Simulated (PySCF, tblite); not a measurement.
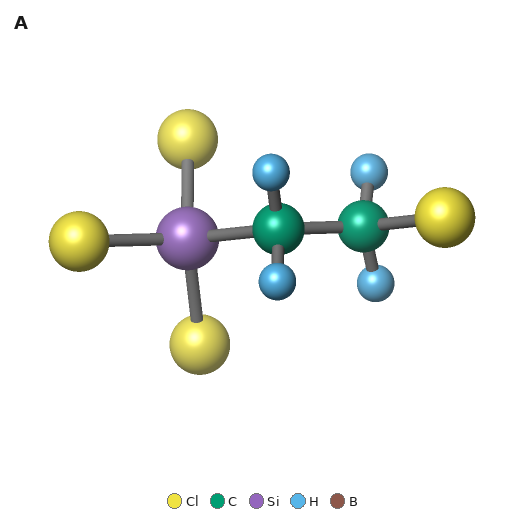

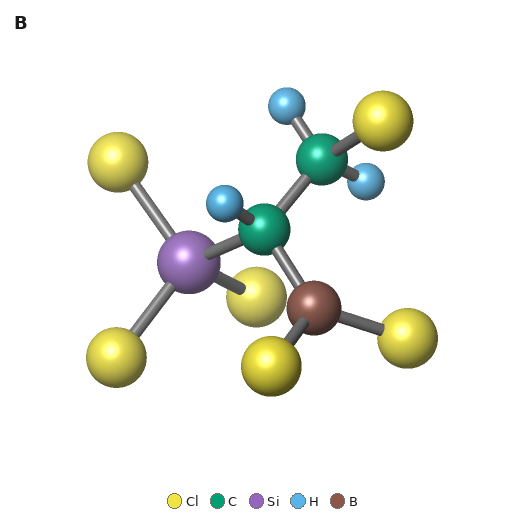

Two related species, optimised with GFN2-xTB; properties computed with PySCF 2.14.0. Both: charge 0, singlet.

### Identify both.

A is C2H4Cl4Si (ClCC[Si](Cl)(Cl)Cl), B is C2H3BCl6Si (ClC[C@H](B(Cl)Cl)[Si](Cl)(Cl)Cl).

Compare them. With PBE0/pcSseg-1: dipole moment (D), HOMO–LUMO gap (eV), HOMO energy (Kohn–Sham orbital) (eV), shielding of Si (ppm), Hirshfeld charge of Si (e), IAO charge of Si (e). With GFN2-xTB: mean Si–C length (Å), mean Si–Cl length (Å).

```json
{"quantity": "dipole moment (D)", "A": "0.37", "B": "1.16"}
{"quantity": "HOMO–LUMO gap (eV)", "A": "8.54", "B": "6.90"}
{"quantity": "HOMO energy (Kohn–Sham orbital) (eV)", "A": "−8.65", "B": "−8.79"}
{"quantity": "shielding of Si (ppm)", "A": "324.5", "B": "331.3"}
{"quantity": "Hirshfeld charge of Si (e)", "A": "0.38", "B": "0.37"}
{"quantity": "IAO charge of Si (e)", "A": "1.05", "B": "1.05"}
{"quantity": "mean Si–C length (Å)", "A": "1.914", "B": "1.935"}
{"quantity": "mean Si–Cl length (Å)", "A": "2.019", "B": "2.013"}
```

Each is one conformer, and GFN2-xTB frequency runs at these geometries show minima.

The geometry is semi-empirical. Around B, Si such bond lengths and angles can be off by a tenth of an ångström or more and by several degrees, and values that hang on the shape move with them.

Wall times with 11 to 13 atoms in the input: PBE0/pcSseg-1 NMR shielding in PySCF (2 runs), 48 s to 1.9 min each. They ran on one thread of Arm Neoverse V1. Each time covers all that its run computed. The hosts were shared with other jobs, which can slow a run.
